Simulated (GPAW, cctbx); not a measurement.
# How far are the atoms of (PbS)1(SnSe)1 from free atoms?

Aim: compute the bonding part of the density of (PbS)1(SnSe)1, find which reflections carry it, and see how it biases an ordinary refinement.

The cell is a (PbS)1(SnSe)1 superlattice along [001] of the rock-salt type, started at the mean lattice constant and relaxed freely, with no substrate. All numbers below are calculated.

**1. Relax the structure**

The density hangs on the geometry, so cell and atoms are relaxed first, with the symmetry held. The cutoff is set higher than for the density because stress converges slowly with plane waves.

Settings: GPAW 26.7.0, PBE, 570 eV, 5×5×4 k-points (along the axes of the calculation cell), Fermi–Dirac width 0.05 eV, BFGS to 0.03 eV/Å.

```text
cell
1.0
     4.270924958    0.000000000    0.000000000
     0.000000000    4.270924958    0.000000000
     0.000000000    0.000000000    6.040000000
Pb S Sn Se
1 1 1 1
Direct
0.000000000 0.000000000 0.000000000
0.500000000 0.500000000 0.000000000
0.500000000 0.500000000 0.500000000
0.000000000 0.000000000 0.500000000
```

```console
$ OMP_NUM_THREADS=1 mpirun -n 4 gpaw python run.py > gpaw.log
```

```text
BFGS:    0      -17.336141        0.100526
BFGS:    1      -17.336532        0.093358
BFGS:    2      -17.338912        0.016174
cell  4.2479 4.2479 6.0719  90.00 90.00 90.00
volume 109.567 A^3, largest force 0.000 eV/A, largest stress 0.09 GPa
```

After 2 steps the volume has changed by -0.6 % and the energy by -0.003 eV; the largest stress left is 0.09 GPa. It took 27 s on 4 cores of Arm Neoverse V1 (shared host), peak memory 0.88 GiB.

Relaxed structure: P4/mmm (no. 123), a = 4.2479 Å, b = 4.2479 Å, c = 6.0719 Å, α = 90.00°, β = 90.00°, γ = 90.00°.

```csv
atom,mult.,x,y,z
Pb1,1,0,0,0
Sn1,1,1/2,1/2,1/2
Se1,1,0,0,1/2
S1,1,1/2,1/2,0
```

**2. Density and charge transfer**

X-rays see the whole electron density, so the PAW density is rebuilt with its core regions. Subtracting spherical free atoms from the same code cancels the cores and leaves the deformation density Δρ, the part due to bonding.

Settings: PBE, 450 eV, 6×6×4 k-points (along the axes of the calculation cell), Fermi–Dirac width 0.05 eV; primitive cell of 4 atoms.

```console
$ OMP_NUM_THREADS=1 mpirun -n 4 gpaw python run.py > gpaw.log
```

```text
|iter:   1|       0s |  -17.876945 | -0.10 |       |
|iter:   2|       1s |  -17.723642 | -1.86 | -1.22 |
|iter:   3|       2s |  -17.257855 | -1.54 | -1.27 |
...
|iter:   7|       6s |  -17.262219c| -5.99 | -3.28 |
|iter:   8|       7s |  -17.262223c| -6.99 | -3.81 |
|iter:   9|       8s |  -17.262223c| -8.06c| -4.54c|
```

```text
grid (42, 42, 60)  electrons 182.000  moved by bonding 0.774 e
deformation density beyond 0.5 A of the nuclei: max 0.053, min -0.032 e/A^3
atom        x       y       z   Voronoi charge  moment
Pb1    0.0000  0.0000  0.0000      0.331       0.00
Sn2    0.5000  0.5000  0.5000      0.269       0.00
Se3    0.0000  0.0000  0.5000     -0.254       0.00
S 4    0.5000  0.5000  0.0000     -0.346       0.00
mean inner potential of superposed free atoms 15.922 V
total magnetic moment 0.000 muB
```

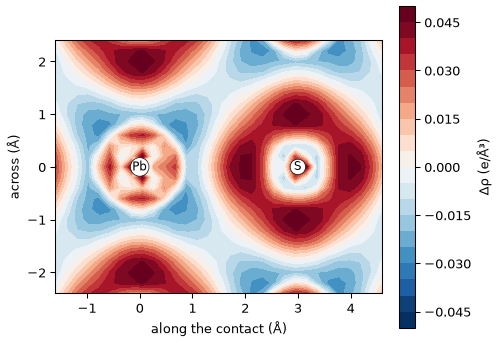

Deformation density in a plane through the shortest contact of the Pb atom at the origin; red gains electrons, blue loses them.

S gains most (-0.35 e) and Pb loses most (+0.33 e); S is the most electronegative element, but the order of the others doesn't follow electronegativity. Such charges fall far short of formal ones, since overlapping free atoms already put density on their neighbours. Along the shortest contact from the Pb atom at the map's origin, Pb–S at 3.00 Å, Δρ is +0.02 e/Å³ at the midpoint and highest, +0.05, 2.00 Å from Pb (points within 0.5 Å of a nucleus left out): little piles up between the atoms. At the midpoints of other shortest contacts it is +0.03 (Sn–Se, 3.00 Å) and +0.03 (Pb–Se, 3.04 Å) e/Å³. Point values carry grid noise of about 0.01 e/Å³. The run needed 9 iterations, 14 s.

**3. From the density to structure factors**

The Fourier components of Δρ, added to those of the free atoms, give the static X-ray structure factors; the Mott–Bethe relation turns them into the Fourier components V of the potential that fast electrons feel.

```text
static structure factors of the conventional cell: F in electrons, V (Mott-Bethe) in volts
   h  k  l      d  |F| table  |F| free   |F| DFT   change   |V| free  |V| DFT  change %
   0  0  1  6.0719    14.002    13.926    13.954    0.028     0.115    0.071    -38.2
   1  0  0  4.2479    48.003    47.909    47.846   -0.064     1.578    1.626      3.0
   1  0  1  3.4807    75.611    75.550    75.146   -0.404     3.269    3.474      6.3
   0  0  2  3.0359   155.467   155.468   155.744    0.275    10.230   10.124     -1.0
   1  1  0  3.0037   155.080   155.083   155.331    0.249    10.160   10.066     -0.9
   1  1  1  2.6923    13.497    13.457    13.512    0.056     0.165    0.148    -10.2
   1  0  2  2.4700    44.981    44.955    44.924   -0.031     1.288    1.296      0.6
   1  1  2  2.1353   140.978   140.971   140.912   -0.059     7.826    7.837      0.1
   2  0  0  2.1239   140.734   140.726   140.652   -0.075     7.789    7.803      0.2
   0  0  3  2.0240    13.011    13.032    13.049    0.017     0.166    0.163     -1.8
   2  0  1  2.0048    12.993    13.016    13.053    0.036     0.165    0.159     -3.7
   2  1  0  1.8997    42.624    42.597    42.650    0.053     1.118    1.110     -0.7
   1  0  3  1.8272    66.220    66.192    66.405    0.213     2.208    2.178     -1.3
   2  1  1  1.8131    66.054    66.027    66.227    0.200     2.197    2.169     -1.3
```

The largest X-ray change is -0.40 e on 101, 0.5 % of |F|. For electrons V goes as (Z − F)/g², so a change of F counts against Z − F, which is small at low angle and wherever the atoms' terms cancel: |V| of 001 moves by -38.2 % (0.12 to 0.07 V) against +0.2 % in |F|. The last three rows still change by up to 0.21 e; the table stops while the angles are still low. The tabulated Hartree–Fock atoms differ from the free DFT atoms by up to 0.09 e, so the choice of reference atom matters too.

**4. The functional ladder**

The same geometry is run with other functionals, to see whether the bonding signal is larger than the spread between approximations. Free atoms are LDA for LDA and PBE otherwise; meta-GGAs and hybrids keep PBE cores. Any other changed setting is in the row's label.

| run | ΔF 101 (e) | ΔF 002 (e) | ΔF 110 (e) | q(S) (e) | moved (e) | time |
| --- | --- | --- | --- | --- | --- | --- |
| PBE | -0.404 | +0.275 | +0.249 | -0.346 | 0.774 | 14 s |
| LDA | -0.377 | +0.229 | +0.204 | -0.322 | 0.715 | 13 s |
| SCAN | -0.411 | +0.326 | +0.296 | -0.352 | 0.816 | 35 s |

At the base's settings ΔF(101) spans -0.411 to -0.377 e, a spread of 8 % of the PBE value; over the three listed reflections the spread is at most 37 %, so the sign holds and the size hangs on the functional. Times are from shared hosts.

**5. What a spherical-atom refinement makes of it**

Routine crystallography fits spherical atoms. To see the bias, intensities are simulated from tabulated atoms plus the DFT change ΔF, so that bonding alone can misfit (5038 reflections of the full sphere, merged to the counts below, to 0.45 Å, 0.5 % proportional noise plus counting noise, assumed isotropic U as listed, Δρ smeared by the mean U) and refined with cctbx over different ranges.

```csv
range,data,R1,GooF,U Pb1 (true 0.0024),U Sn1 (true 0.003),U Se1 (true 0.0034),U S1 (true 0.0044),largest shift (Å),"Δρ max, min (e/Å³)"
all data,427,0.0025,0.98,0.0024,0.0030,0.0034,0.0043,0.0000,"0.38, -0.29"
"low resolution, d > 0.84",82,0.0022,1.16,0.0024,0.0030,0.0035,0.0044,0.0000,"0.14, -0.12"
"high order, d < 0.75",319,0.0027,0.93,0.0024,0.0030,0.0034,0.0043,0.0000,"0.32, -0.33"
"occupancies free, d > 0.7",130,0.0021,1.07,0.0024,0.0030,0.0034,0.0044,0.0000,"0.14, -0.12"
```

With all data GooF is 0.98, so at this noise the bonding hardly shows; the top residual peak lies 0.75 Å from Se and 2.29 Å from Pb. No U is off by more than 3 s.u. at low resolution. Symmetry fixes every coordinate, so the shifts are zero by construction. With Pb1 held at 1 and the scale free, the other occupancies refine to Sn1 1.000(0.001), Se1 1.000(0.001) and S1 1.000(0.003), within three s.u. of full.

**6. Answer**

Bonding moves 0.77 e in the primitive cell of (PbS)1(SnSe)1 and changes the structure factors of the conventional cell in the table above by at most 0.40 e (101, 0.5 %). The shortest bond, Pb–S, has Δρ = +0.02 e/Å³ at its midpoint. At the base's settings ΔF(101) spans -0.411 to -0.377 e, a spread of 8 % of the PBE value; over the three listed reflections the spread is at most 37 %, so the sign holds and the size hangs on the functional. With all data GooF is 0.98, so at this noise the bonding hardly shows. Limits: static density, frozen cores, no spin–orbit coupling.

[Outputs are excerpts: Python notices, other lines and further rows are left out; steps that failed or that the build refused (PBEsol, TPSS) are not shown.]

[Logs are printed without paths, hosts, clocks, repeated set-up lines and the standing remarks that a program may print on its own settings, such as how far it seeks lower states.]
